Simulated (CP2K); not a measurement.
# MP2/6-31G(d) (spherical functions) run of C4H11N (SMILES CC(C)(C)N)

Aim: the energy change on altering one bond length of C4H11N at MP2/6-31G* (spherical functions), from 2 runs. 

The results are computed with CP2K 2026.2.

## 1. The system as given

C4H11N has 16 atoms, charge 0, and is taken as a singlet. As SMILES, `CC(C)(C)N`. The coordinates come from a PBE0-D4/def2-TZVP relaxation. This is one conformer, not always the lowest.

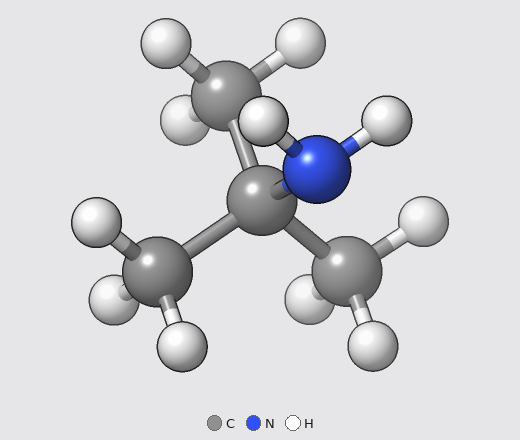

Viewed from a chosen angle; carbon grey, nitrogen blue, hydrogen white.

## 2. The energy at MP2/6-31G(d) (spherical functions)

mol.inp

```
&FORCE_EVAL
   METHOD QS
   &DFT
      BASIS_SET_FILE_NAME ./6_31gs.basis
      POTENTIAL_FILE_NAME POTENTIAL
      CHARGE 0
      MULTIPLICITY 1
      &QS
         METHOD GAPW
         EPS_DEFAULT 1.0E-10
      &END QS
      &MGRID
         CUTOFF 280
         REL_CUTOFF 50
         NGRIDS 4
      &END MGRID
      &POISSON
         PERIODIC NONE
         POISSON_SOLVER MULTIPOLE
      &END POISSON
      &SCF
         SCF_GUESS ATOMIC
         EPS_SCF 1.0E-07
         MAX_SCF 150
         ADDED_MOS 5
         &DIAGONALIZATION
            ALGORITHM STANDARD
         &END DIAGONALIZATION
         &MIXING
            METHOD DIRECT_P_MIXING
            ALPHA 0.4
         &END MIXING
      &END SCF
      &XC
         &XC_FUNCTIONAL NONE
         &END XC_FUNCTIONAL
         &HF
            FRACTION 1
            &SCREENING
               EPS_SCHWARZ 1.0E-10
               SCREEN_ON_INITIAL_P F
            &END SCREENING
            &INTERACTION_POTENTIAL
               POTENTIAL_TYPE COULOMB
            &END INTERACTION_POTENTIAL
            &MEMORY
               MAX_MEMORY 1050
            &END MEMORY
         &END HF
         &WF_CORRELATION
            &MP2
               METHOD DIRECT_CANONICAL
            &END MP2
            MEMORY 900
         &END WF_CORRELATION
      &END XC
      &PRINT
         &MOMENTS
            PERIODIC F
            REFERENCE COM
            MAX_MOMENT 1
         &END MOMENTS
         &MO ON
            ENERGIES T
            OCCUPATION_NUMBERS T
            NDIGITS 6
            &EACH
               QS_SCF 0
            &END EACH
            ADD_LAST NUMERIC
         &END MO
         &LOWDIN ON
         &END LOWDIN
         &HIRSHFELD OFF
         &END HIRSHFELD
      &END PRINT
   &END DFT
   &SUBSYS
      &CELL
         ABC [angstrom] 11 10.7 10.9
         PERIODIC NONE
      &END CELL
      &COORD
         C     -0.239600     0.658600    -1.338700
         C     -0.060500     0.097800     0.065900
         C      1.355300     0.368900     0.557100
         C     -0.325800    -1.408700     0.058800
         N     -0.977400     0.822100     0.947900
         H     -0.050800     1.733700    -1.344200
         H     -1.260100     0.490800    -1.696400
         H      0.443500     0.177300    -2.042300
         H      1.492100    -0.009500     1.574800
         H      1.554700     1.442100     0.564700
         H      2.092300    -0.121800    -0.082800
         H     -0.212700    -1.824800     1.064200
         H      0.365500    -1.938200    -0.603300
         H     -1.344000    -1.619200    -0.281400
         H     -0.896300     0.471000     1.896000
         H     -1.936300     0.660000     0.659900
      &END COORD
      &TOPOLOGY
         &CENTER_COORDINATES
         &END CENTER_COORDINATES
      &END TOPOLOGY
      &KIND C
         BASIS_SET 6-31Gs
         POTENTIAL ALL
         LEBEDEV_GRID 194
         RADIAL_GRID 100
      &END KIND
      &KIND N
         BASIS_SET 6-31Gs
         POTENTIAL ALL
         LEBEDEV_GRID 194
         RADIAL_GRID 100
      &END KIND
      &KIND H
         BASIS_SET 6-31Gs
         POTENTIAL ALL
         LEBEDEV_GRID 194
         RADIAL_GRID 100
      &END KIND
   &END SUBSYS
&END FORCE_EVAL

&GLOBAL
   PROJECT_NAME mol
   RUN_TYPE ENERGY
   PRINT_LEVEL MEDIUM
&END GLOBAL
```

Run with:

```bash
$ OMP_NUM_THREADS=1 cp2k.psmp -i mol.inp > mol.out 2>&1
```

The log of the run:

```text
CP2K| version string:                                       CP2K version 2026.2
[...]
 GLOBAL| Method name                                                        CP2K
[...]
 GLOBAL| Run type                                                         ENERGY
[...]
 DFT| Spin restricted Kohn-Sham (RKS) calculation                            RKS
 DFT| Multiplicity                                                             1
[...]
 DFT| Charge                                                                   0
[...]
 QS| Method:                                                                GAPW
[...]
 QS| Density cutoff [a.u.]:                                                140.0
[...]
 QS| Relative density cutoff [a.u.]:                                        25.0
[...]
                             - Atoms:                                         16
[...]
                             - Spherical basis functions:                     92
[...]
 Number of electrons:                                                         42
[...]
     1 P_Mix/Diag. 0.40E+00    4.0     0.45571799      -214.2426733949 -2.14E+02
[...]
    16 DIIS/Diag.  0.84E-07    0.6     0.00000003      -212.3177179838 -4.83E-13
  *** SCF run converged in    16 steps ***
[...]
  Overlap energy of the core charge distribution:               0.00000785374204
  Self energy of the core charge distribution:               -179.76577676695274
  Core Hamiltonian energy:                                    -31.00786291225387
  Hartree energy:                                              70.05172971859790
  Exchange-correlation energy:                                  0.00000000000000
  Hartree-Fock Exchange energy:                               -31.34414777248283
[...]
                     Mulliken Population Analysis
 #  Atom  Element  Kind  Atomic population                           Net charge
       1     C        1          6.467198                             -0.467198
       2     C        1          5.863308                              0.136692
       3     C        1          6.467176                             -0.467176
       4     C        1          6.473615                             -0.473615
       5     N        2          7.843339                             -0.843339
       6     H        3          0.819706                              0.180294
       7     H        3          0.848410                              0.151590
       8     H        3          0.841858                              0.158142
       9     H        3          0.848440                              0.151560
      10     H        3          0.819703                              0.180297
      11     H        3          0.841878                              0.158122
      12     H        3          0.846465                              0.153535
[...]
  Dipole moment [Debye]
    X= -0.3260224E+00 Y= -0.1307318E+01 Z=  0.7508235E-01  Total=      1.3494472
[...]
 ENERGY| Total FORCE_EVAL ( QS ) energy [hartree]           -213.019935177256741
[...]
```

Run time: 21 s. Hardware: 1 thread of Intel Xeon Platinum 8488C (Sapphire Rapids), shared host; peak memory 0.73 GiB.

## 3. The distorted shape, same level

molecule.inp

```
&GLOBAL
 PROJECT_NAME molecule
 RUN_TYPE ENERGY
 PRINT_LEVEL MEDIUM
&END GLOBAL
&FORCE_EVAL
 METHOD QUICKSTEP
 &DFT
  BASIS_SET_FILE_NAME ./6_31gs.basis
  POTENTIAL_FILE_NAME POTENTIAL
  ! Quickstep
  &QS
   METHOD GAPW
   EPS_DEFAULT 1.0E-10
  &END QS
  &MGRID
   CUTOFF 280
   REL_CUTOFF 50
   NGRIDS 4
  &END MGRID
  ! isolated system
  &POISSON
   PERIODIC NONE
   POISSON_SOLVER MULTIPOLE
  &END POISSON
  &SCF
   SCF_GUESS ATOMIC
   EPS_SCF 1.0E-07
   MAX_SCF 80
   ADDED_MOS 3
   &DIAGONALIZATION
    ALGORITHM STANDARD
   &END DIAGONALIZATION
   &MIXING
    METHOD DIRECT_P_MIXING
    ALPHA 0.4
   &END MIXING
  &END SCF
  &XC
   &XC_FUNCTIONAL NONE
   &END XC_FUNCTIONAL
   &HF
    FRACTION 1
    &SCREENING
     EPS_SCHWARZ 1.0E-10
    &END SCREENING
    &MEMORY
     MAX_MEMORY 1050
    &END MEMORY
   &END HF
   &WF_CORRELATION
    &MP2
     METHOD DIRECT_CANONICAL
    &END MP2
    MEMORY 900
   &END WF_CORRELATION
  &END XC
  ! extra output
  &PRINT
   &MOMENTS
    PERIODIC F
    REFERENCE COM
    MAX_MOMENT 1
   &END MOMENTS
   &MO ON
    ENERGIES T
    OCCUPATION_NUMBERS T
    NDIGITS 6
    &EACH
     QS_SCF 0
    &END EACH
    ADD_LAST NUMERIC
   &END MO
   &LOWDIN ON
   &END LOWDIN
   &HIRSHFELD OFF
   &END HIRSHFELD
  &END PRINT
 &END DFT
 ! structure
 &SUBSYS
  &CELL
   ABC 11.5 10.7 10.9
   PERIODIC NONE
  &END CELL
  &COORD
   C     -0.664353     0.577268    -1.486064
   C     -0.485253     0.016468    -0.081464
   C      1.355300     0.368900     0.557100
   C     -0.750553    -1.490032    -0.088564
   N     -1.402153     0.740768     0.800536
   H     -0.475553     1.652368    -1.491564
   H     -1.684853     0.409468    -1.843764
   H      0.018747     0.095968    -2.189664
   H      1.492100    -0.009500     1.574800
   H      1.554700     1.442100     0.564700
   H      2.092300    -0.121800    -0.082800
   H     -0.637453    -1.906132     0.916836
   H     -0.059253    -2.019532    -0.750664
   H     -1.768753    -1.700532    -0.428764
   H     -1.321053     0.389668     1.748636
   H     -2.361053     0.578668     0.512536
  &END COORD
  &TOPOLOGY
   &CENTER_COORDINATES
   &END CENTER_COORDINATES
  &END TOPOLOGY
  &KIND C
   BASIS_SET 6-31Gs
   POTENTIAL ALL
   LEBEDEV_GRID 194
   RADIAL_GRID 100
  &END KIND
  &KIND N
   BASIS_SET 6-31Gs
   POTENTIAL ALL
   LEBEDEV_GRID 194
   RADIAL_GRID 100
  &END KIND
  &KIND H
   BASIS_SET 6-31Gs
   POTENTIAL ALL
   LEBEDEV_GRID 194
   RADIAL_GRID 100
  &END KIND
 &END SUBSYS
&END FORCE_EVAL
```

Run with:

```bash
$ OMP_NUM_THREADS=1 cp2k.psmp -i molecule.inp > molecule.out 2>&1
```

The log of the run, shortened:

```text
CP2K| version string:                                       CP2K version 2026.2
[...]
 GLOBAL| Method name                                                        CP2K
[...]
 GLOBAL| Run type                                                         ENERGY
[...]
 DFT| Spin restricted Kohn-Sham (RKS) calculation                            RKS
 DFT| Multiplicity                                                             1
[...]
 DFT| Charge                                                                   0
[...]
 QS| Method:                                                                GAPW
[...]
 QS| Density cutoff [a.u.]:                                                140.0
[...]
 QS| Relative density cutoff [a.u.]:                                        25.0
[...]
                             - Atoms:                                         16
[...]
                             - Spherical basis functions:                     92
[...]
 Number of electrons:                                                         42
[...]
     1 P_Mix/Diag. 0.40E+00    4.1     0.45300352      -213.6612505747 -2.14E+02
[...]
    16 DIIS/Diag.  0.18E-06    0.6     0.00000010      -212.2600457637 -3.41E-13
  *** SCF run converged in    16 steps ***
[...]
  Overlap energy of the core charge distribution:               0.00000778592995
  Self energy of the core charge distribution:               -179.76577676695274
  Core Hamiltonian energy:                                    -31.42844819801850
  Hartree energy:                                              70.44728916187832
  Exchange-correlation energy:                                  0.00000000000000
  Hartree-Fock Exchange energy:                               -31.18493367587167
[...]
                     Mulliken Population Analysis
 #  Atom  Element  Kind  Atomic population                           Net charge
       1     C        1          6.473249                             -0.473249
       2     C        1          5.818594                              0.181406
       3     C        1          6.533504                             -0.533504
       4     C        1          6.477144                             -0.477144
[...]
  Dipole moment [Debye]
    X= -0.5312007E+00 Y= -0.1373113E+01 Z=  0.2816260E-01  Total=      1.4725508
[...]
 ENERGY| Total FORCE_EVAL ( QS ) energy [hartree]           -212.964504467024824
[...]
```

Wall time 20 s (1 thread of Intel Xeon Platinum 8488C (Sapphire Rapids), shared host); peak memory 0.74 GiB.

## 4. Summary of results

At MP2/6-31G* (spherical functions):

| quantity | value |
| --- | --- |
| first shape: total energy | -213.01994 Eh |
| first shape: dipole moment (of the density that the program reports) | 1.35 D |
| first shape: HOMO energy (Hartree–Fock orbitals) | -10.38 eV |
| first shape: LUMO energy (Hartree–Fock orbitals) | 5.60 eV |
| first shape: HOMO–LUMO gap (Hartree–Fock orbitals) | 15.98 eV |
| first shape: correlation energy | -702.2 mEh |
| distorted shape: total energy | -212.96450 Eh |
| distorted shape: dipole moment (of the density that the program reports) | 1.47 D |
| distorted shape: HOMO energy (Hartree–Fock orbitals) | -9.93 eV |
| distorted shape: LUMO energy (Hartree–Fock orbitals) | 5.66 eV |
| distorted shape: HOMO–LUMO gap (Hartree–Fock orbitals) | 15.59 eV |
| distorted shape: correlation energy | -704.5 mEh |
| energy change with the C2–C3 bond stretched from 1.523 to 1.980 Å | 1.508 eV |

**Reading.** With the C2–C3 bond stretched from 1.523 to 1.980 Å the energy rises by 1.51 eV (146 kJ/mol). The first shape isn't relaxed at this level, so the change isn't measured from a minimum.
